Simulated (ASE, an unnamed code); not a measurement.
**Relaxing antifluorite-type Li2S, displaced supercell (96 atoms)**

Aim: bring antifluorite-type Li2S, displaced supercell (96 atoms) to a nearby minimum of the energy and see what moves.

Calculated with the unnamed code; Kohn-Sham DFT, LDA, PAW (set soft_2), plane waves.

## Step 1: The structure

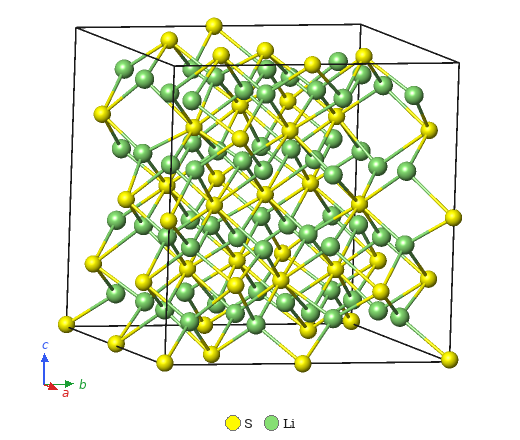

Start, viewed slightly off an axis; sulfur yellow, lithium green. Some periodic images of atoms are drawn too.

The cell holds 96 atoms: 32 S and 64 Li. Its edges and angles: a = 11.420 Å, b = 11.420 Å, c = 11.420 Å, α = 90.0°, β = 90.0°, γ = 90.0°. It derives from Li2S (fluorite-type), repeated 2×2×2. Antifluorite-type Li2S (a = 5.71 Å), 2 x 2 x 2 conventional cells; every coordinate displaced by a Gaussian of 0.09 Å.

Limits known from the start: Sampling is at Γ alone, for a cell whose shortest periodic width is 11 Å.

## Step 2: Single point at the start

The forces at the start show how far the geometry lies from a minimum of this functional.

input.yaml reads:

```yaml
crystal:
  lattice:
    - [11.42, 0.0, 0.0]
    - [0.0, 11.42, 0.0]
    - [0.0, 0.0, 11.42]
  atoms:
    - { symbol: S, position: [0.00168, 0.99977, 0.00693] }
    - { symbol: Li, position: [0.12517, 0.12603, 0.12442] }
    - { symbol: Li, position: [0.37773, 0.36316, 0.38227] }
    - { symbol: S, position: [0.98747, 0.24469, 0.26176] }
    [... 86 atom lines left out ...]
    - { symbol: S, position: [0.74526, 0.50294, 0.74538] }
    - { symbol: Li, position: [0.87589, 0.63965, 0.86919] }
    - { symbol: Li, position: [0.6186, 0.85914, 0.60604] }
    - { symbol: S, position: [0.74291, 0.75603, 0.49661] }
    - { symbol: Li, position: [0.86863, 0.87377, 0.62179] }
    - { symbol: Li, position: [0.62759, 0.63225, 0.8645] }
kpoints:
  mp_grid: { grid: [1, 1, 1] }
hamiltonian:
  xc: lda
scf:
  occupations: { method: gaussian, width: 0.025 }
output:
  forces: true
  stress: true
  populations: true
  dos:
    method: { smearing: { sigma: 0.15 } }
    de: 0.1
    projected: { site_lists: { Li: [Li], S: [S] } }
  eigenvalues: true
```

The run is started by

```
$ dft run input.yaml --threads 4 --pin off --max-ram 8192MiB --backend cpu --events-out ev --progress --plain --runs-dir out
```

Run time: 8.2 s. Hardware: 4 threads of Intel Xeon Platinum 8488C (Sapphire Rapids), shared host; peak memory 1.5 GiB; 30 s of CPU time.

The run gave:

```
free energy                                      : -40860.3988 eV
free energy per atom                             : -425.6292 eV/atom
SCF cycles                                       : 7
pressure                                         : -2.016 GPa
r.m.s. force component                           : 0.3844 eV/Å
longest force                                    : 1.776 eV/Å
Fermi energy                                     : 3.71 eV
gap (highest filled to lowest empty level) : 3.005 eV
spilling of the projection                       : 0.01318
```

The r.m.s. force component of 0.38 eV/Å and the pressure of -2.0 GPa set the starting point.

Length of the force by element:

| element | coordination | atoms | mean length of the force (eV/Å) | spread | least | most |
| --- | --- | --- | --- | --- | --- | --- |
| Li | all | 64 | 0.431 | 0.216 | 0.105 | 1.17 |
| S | all | 32 | 0.842 | 0.396 | 0.0289 | 1.78 |

## Step 3: Cell and atoms relaxed

The cell is relaxed with the atoms, since the starting lattice needn't suit this functional.

input.yaml, the sections that differ from step 2:

```yaml
output:
  forces: true
relax:
  f_tol: 0.05
  max_steps: 200
  cell: {}
# crystal, kpoints, hamiltonian, scf: as in step 2
```

Elapsed: 28 s, on 4 threads; peak memory 1.5 GiB.

Step by step:

| step | energy less that of the first step (eV) | largest force component (eV/Å) | pressure (GPa) | volume (Å³) |
| --- | --- | --- | --- | --- |
| 1 | 0.0000 | 1.4850 | -2.02 | 1489.36 |
| 2 | -4.2302 | 0.7481 | -0.20 | 1396.15 |
| 3 | -5.0200 | 0.0199 | -0.06 | 1384.66 |
| 4 | -5.0222 | 0.0008 | 0.00 | 1382.92 |
| 5 | -5.0177 | 0.0008 | 0.00 | 1382.92 |

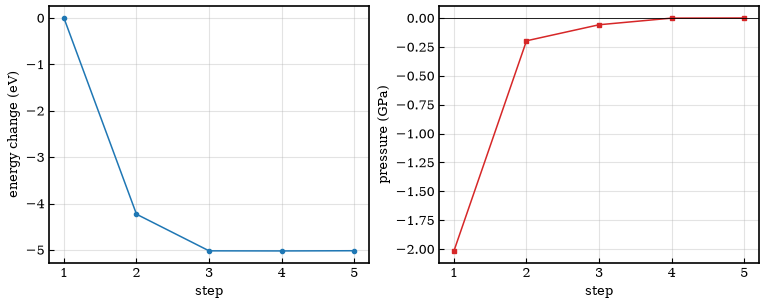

Energy and pressure along the relaxation.

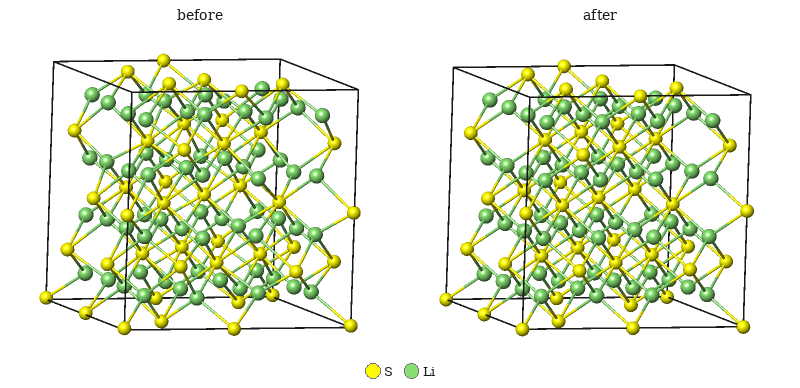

The structure before and after the relaxation, drawn at the same scale.

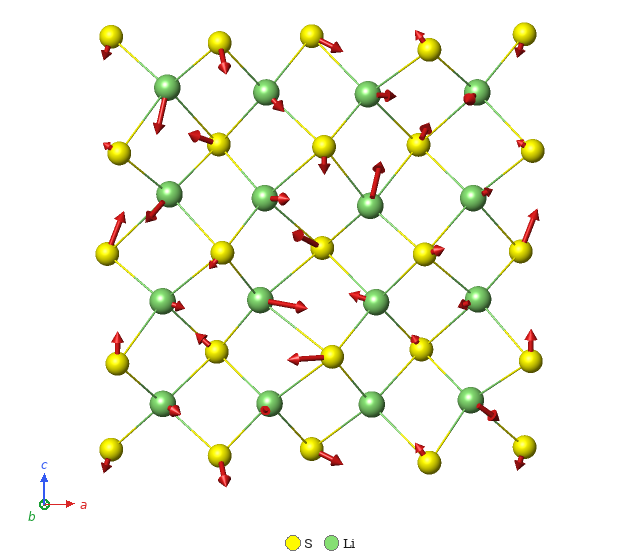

Displacements in the relaxation, exaggerated, measured against the changing cell; the longest in the cell stands for 0.28 Å. Drawn is a slice 4 Å thick, seen along the normal of the ac plane.

| cell as run | before | after | change |
| --- | --- | --- | --- |
| a (Å) | 11.420 | 11.141 | -2.4 % |
| b (Å) | 11.420 | 11.141 | -2.4 % |
| c (Å) | 11.420 | 11.141 | -2.4 % |
| volume (Å³/atom) | 15.51 | 14.41 | -7.1 % |

The atoms that moved most (Å, as changes of fractional coordinates times the final cell):

| atom | dx | dy | dz | length |
| --- | --- | --- | --- | --- |
| Li93 | 0.064 | 0.184 | 0.200 | 0.280 |
| Li27 | 0.218 | -0.164 | -0.029 | 0.274 |
| S61 | -0.158 | -0.172 | 0.092 | 0.251 |
| S64 | -0.018 | -0.002 | 0.241 | 0.242 |
| Li54 | 0.220 | -0.089 | -0.005 | 0.237 |
| S76 | -0.222 | -0.076 | -0.007 | 0.235 |
| Li41 | -0.053 | -0.045 | -0.215 | 0.226 |
| S79 | -0.099 | 0.198 | 0.025 | 0.223 |

The relaxation changed the energy by -52.3 meV/atom, and atoms moved by 0.15 Å r.m.s., 0.28 Å at most.

## Step 4: Structure statistics after relaxation

Bonds before and after, by the cutoffs listed below:

| pair | bonds before | bonds after | mean before (Å) | mean after (Å) | spread before (Å) | spread after (Å) |
| --- | --- | --- | --- | --- | --- | --- |
| Li-S | 256 | 256 | 2.479 | 2.412 | 0.128 | 0.000 |

Density 1.77 g/cm³, 14.41 Å³ an atom.

g(r), total and by pair (bins of 0.2 Å):

| r (Å) | total | Li-Li | Li-S | S-S |
| --- | --- | --- | --- | --- |
| 2.40 | 5.20 | 0.00 | 11.70 | 0.00 |
| 2.60 | 0.00 | 0.00 | 0.00 | 0.00 |
| 2.80 | 2.98 | 6.70 | 0.00 | 0.00 |
| 3.00 | 0.00 | 0.00 | 0.00 | 0.00 |
| 3.20 | 0.00 | 0.00 | 0.00 | 0.00 |
| 3.40 | 0.00 | 0.00 | 0.00 | 0.00 |
| 3.60 | 0.00 | 0.00 | 0.00 | 0.00 |
| 3.80 | 0.00 | 0.00 | 0.00 | 0.00 |
| 4.00 | 4.46 | 6.70 | 0.00 | 13.40 |
| 4.20 | 0.00 | 0.00 | 0.00 | 0.00 |
| 4.40 | 0.00 | 0.00 | 0.00 | 0.00 |
| 4.60 | 4.29 | 0.00 | 9.65 | 0.00 |
| 4.80 | 1.31 | 2.96 | 0.00 | 0.00 |
| 5.00 | 0.00 | 0.00 | 0.00 | 0.00 |
| 5.20 | 0.00 | 0.00 | 0.00 | 0.00 |
| 5.40 | 0.00 | 0.00 | 0.00 | 0.00 |
| 5.60 | 1.10 | 1.66 | 0.00 | 3.32 |
| 5.80 | 0.00 | 0.00 | 0.00 | 0.00 |
| 6.00 | 2.48 | 0.00 | 5.60 | 0.00 |
| 6.20 | 2.37 | 5.30 | 0.00 | 0.00 |
| 6.40 | 0.00 | 0.00 | 0.00 | 0.00 |
| 6.60 | 0.00 | 0.00 | 0.00 | 0.00 |
| 6.80 | 2.96 | 4.43 | 0.00 | 8.85 |
| 7.00 | 0.00 | 0.00 | 0.00 | 0.00 |
| 7.20 | 2.34 | 0.00 | 5.25 | 0.00 |
| 7.40 | 0.00 | 0.00 | 0.00 | 0.00 |
| 7.60 | 0.00 | 0.00 | 0.00 | 0.00 |
| 7.80 | 1.11 | 1.67 | 0.00 | 3.33 |

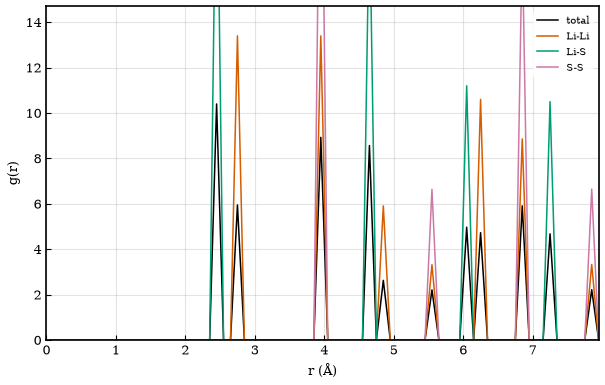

Pair distribution functions, with peaks cut at 14.

Bonds by pair of elements; cutoffs follow the first minimum of g(r), held within bounds set by covalent radii, and pairs that aren't listed don't count as bonded:

| pair A-B | cutoff (Å) | bonds | mean length (Å) | spread (Å) | shortest (Å) | B about A | A about B |
| --- | --- | --- | --- | --- | --- | --- | --- |
| Li-S | 2.83 | 256 | 2.41 | 0 | 2.41 | 4 | 8 |

How many atoms have how many bonded neighbours:

| element | mean | 4 | 8 |
| --- | --- | --- | --- |
| Li | 4 | 64 | 0 |
| S | 8 | 0 | 32 |

Bond angles, per cent of each kind in bins of 5°:

| angle (°) | Li-S-Li | S-Li-S |
| --- | --- | --- |
| 70–75 | 42.9 | 0.0 |
| 75–80 | 0.0 | 0.0 |
| 80–85 | 0.0 | 0.0 |
| 85–90 | 0.0 | 0.0 |
| 90–95 | 0.0 | 0.0 |
| 95–100 | 0.0 | 0.0 |
| 100–105 | 0.0 | 0.0 |
| 105–110 | 42.9 | 100.0 |
| 110–115 | 0.0 | 0.0 |
| 115–120 | 0.0 | 0.0 |
| 120–125 | 0.0 | 0.0 |
| 125–130 | 0.0 | 0.0 |
| 130–135 | 0.0 | 0.0 |
| 135–140 | 0.0 | 0.0 |
| 140–145 | 0.0 | 0.0 |
| 145–150 | 0.0 | 0.0 |
| 150–155 | 0.0 | 0.0 |
| 155–160 | 0.0 | 0.0 |
| 160–165 | 0.0 | 0.0 |
| 165–170 | 0.0 | 0.0 |
| 170–175 | 0.0 | 0.0 |
| 175–180 | 14.3 | 0.0 |

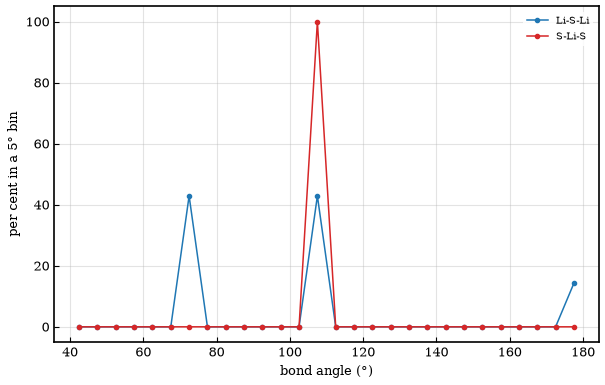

Distributions of the most common bond angles.

Bond angles (no mean is given where the spread exceeds 20°):

| angle | count | mean (°) | spread (°) |
| --- | --- | --- | --- |
| Li-S-Li | 896 | - | - |
| S-Li-S | 384 | 110 | 0 |

With the cutoffs above, all Li atoms have 4 and all S atoms have 8 bonded neighbours.

## Step 5: Single point at the relaxed geometry

One more single point at the end of the walk gives the fuller output and checks the residual forces.

input.yaml reads:

```yaml
crystal:
  lattice:
    - [11.14122, -6.0e-05, -7.0e-05]
    - [-6.0e-05, 11.14124, 2.0e-05]
    - [-7.0e-05, 2.0e-05, 11.14119]
  atoms:
    - { symbol: S, position: [0.99929, 0.00072, 0.99907] }
    - { symbol: Li, position: [0.1243, 0.12574, 0.12405] }
    - { symbol: Li, position: [0.37433, 0.37577, 0.3741] }
    - { symbol: S, position: [0.99932, 0.25072, 0.24906] }
    [... 86 atom lines left out ...]
    - { symbol: S, position: [0.74933, 0.50073, 0.74905] }
    - { symbol: Li, position: [0.87431, 0.62574, 0.87405] }
    - { symbol: Li, position: [0.62431, 0.87569, 0.62403] }
    - { symbol: S, position: [0.74931, 0.75069, 0.49905] }
    - { symbol: Li, position: [0.87431, 0.87569, 0.62406] }
    - { symbol: Li, position: [0.62432, 0.62572, 0.87406] }
kpoints:
  mp_grid: { grid: [1, 1, 1] }
hamiltonian:
  xc: lda
scf:
  occupations: { method: gaussian, width: 0.025 }
output:
  forces: true
  stress: true
  populations: true
  dos:
    method: { smearing: { sigma: 0.08 } }
    de: 0.1
    projected: { site_lists: { Li: [Li], S: [S] } }
  eigenvalues: true
  write_density: true
  write_potential: true
  volumetric_format: npy
  elf: true
```

Wall time 8.9 s (4 threads); peak memory 1.4 GiB.

Read from the output:

```yaml
free_energy: -40865.4165 eV
free_energy_per_atom: -425.6814 eV/atom
scf_cycles: 7
pressure: 0.0004587 GPa
r_m_s_force_component: 0.00031 eV/Å
longest_force: 0.00102 eV/Å
fermi_energy: 4.201 eV
spacing_of_highest_filled_and_lowest_empty_level: 3.11 eV
spilling_of_the_projection: 0.01316
```

Löwdin charges by element (they lack the spilled electrons, 0.053 e an atom on average):

| element | coordination | atoms | mean charge (e) | spread | least | most |
| --- | --- | --- | --- | --- | --- | --- |
| Li | all | 64 | 0.645 | 0 | 0.645 | 0.645 |
| S | all | 32 | -1.13 | 0 | -1.13 | -1.13 |

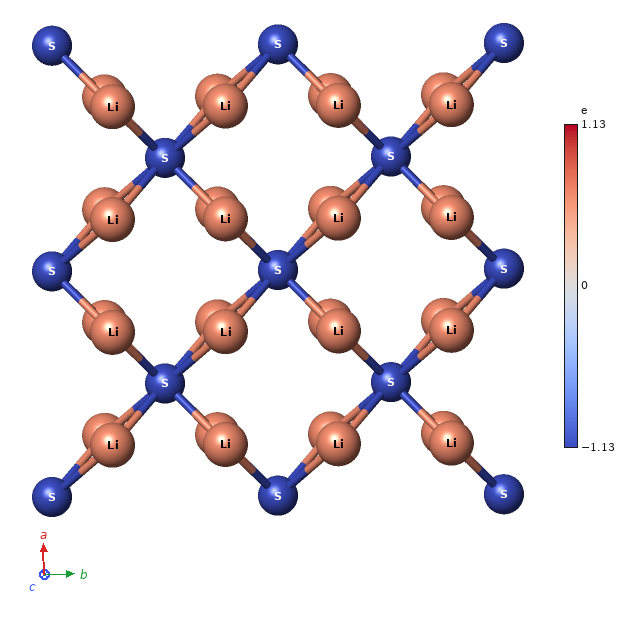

Atoms coloured by Löwdin charge. Drawn is a slice 4 Å thick, seen along the normal of the ab plane.

States in the cell by windows of 1 eV, zero at the Fermi level; the larger projections on atomic orbitals stand beside the total:

| from (eV) | to (eV) | total | S p | Li s |
| --- | --- | --- | --- | --- |
| -10 | -5 | 0.0 | 0.0 | 0.0 |
| -5 | -4 | 30.0 | 22.9 | 5.7 |
| -4 | -3 | 85.2 | 75.1 | 7.7 |
| -3 | -2 | 70.7 | 67.3 | 0.9 |
| -2 | -1 | 6.1 | 6.0 | 0.0 |
| -1 | 1 | 0.0 | 0.0 | 0.0 |
| 1 | 2 | 6.0 | 0.0 | 0.0 |
| 2 | 3 | 2.1 | 0.0 | 1.1 |
| 3 | 4 | 23.9 | 2.0 | 3.9 |
| 4 | 5 | 62.3 | 0.4 | 13.2 |

The curve was stored every 0.100 eV, coarse against its broadening of 0.08 eV, so these counts are rough.

Between -26 and -10 eV lie 64 more states.

The stored curve holds about 256 of the 384 electrons; the rest, give or take the few that broadening carries across the Fermi level, lie in deeper levels below its range.

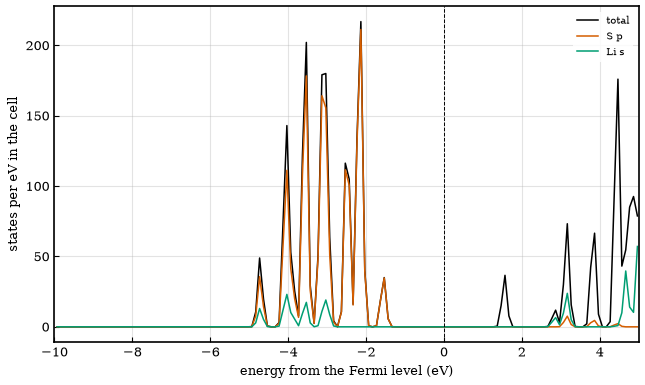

Total and projected density of states, with the broadening of the input.

The levels nearest the highest filled one (over half full), pooled over k-points and spins:

| level less the highest filled one (eV) | occupation |
| --- | --- |
| -0.577 | 2 |
| -0.577 | 2 |
| -0.577 | 2 |
| -1.0e-4 | 2 |
| 0 | 2 |
| 0 | 2 |
| 3.11 | 0 |
| 3.11 | 0 |
| 3.11 | 0 |
| 4.40 | 0 |
| 4.71 | 0 |
| 4.71 | 0 |

Mean Löwdin charges: Li +0.64, S -1.13 e (they miss 1.3 % of the electrons, so they add up to more than the cell's charge).

1 further run on a deliberately doubtful input is not shown.

## Step 6: What came out

- energy change in the relaxation: -52.27 meV/atom
- r.m.s. displacement: 0.149 Å
- largest displacement: 0.28 Å
- free energy per atom: -425.6814 eV/atom
- density: 1.765 g/cm³
- pressure: 0.0004587 GPa
- r.m.s. force component: 0.00031 eV/Å
- gap (highest filled to lowest empty level): 3.11 eV
- wall time of the 4 DFT runs, those left out included: 47 s

**Reading.** Relaxation lowers the energy by 52.3 meV/atom and moves atoms by 0.15 Å r.m.s.; the r.m.s. force component goes from 0.38 to 3.1e-4 eV/Å, the pressure goes from -2.0 to 4.6e-4 GPa, and the gap from 3.01 to 3.11 eV. Displacements are taken in the final cell, so they leave out its strain. By the final cutoffs no bond was broken or made. The r.m.s. move is of the size of the random displacements put into the start (0.156 Å r.m.s. in three dimensions). The cell shrank by 7.1 % in volume. First to last step the energy falls by 5.018 eV; the largest move, 0.28 Å, is that of Li93. The Li-S bonds go from 2.479 Å (spread 0.128) to 2.412 Å (spread 0.000). With the cutoffs above, all Li atoms have 4 and all S atoms have 8 bonded neighbours. Between filled and empty levels lie 3.11 eV at Γ alone; the mesh holds the band edges only if they fold onto it, so the gap at this level can be narrower or closed, while local or semilocal functionals tend to narrow gaps against experiment.

[Logs are printed without paths, hosts, clocks, repeated set-up lines and the standing remarks that a program may print on its own settings, such as how far it seeks lower states.]

[Hosts, paths, dates, database ids (printed as entryN), source tags and the programs' standing remarks are cut or masked in the printed files.]
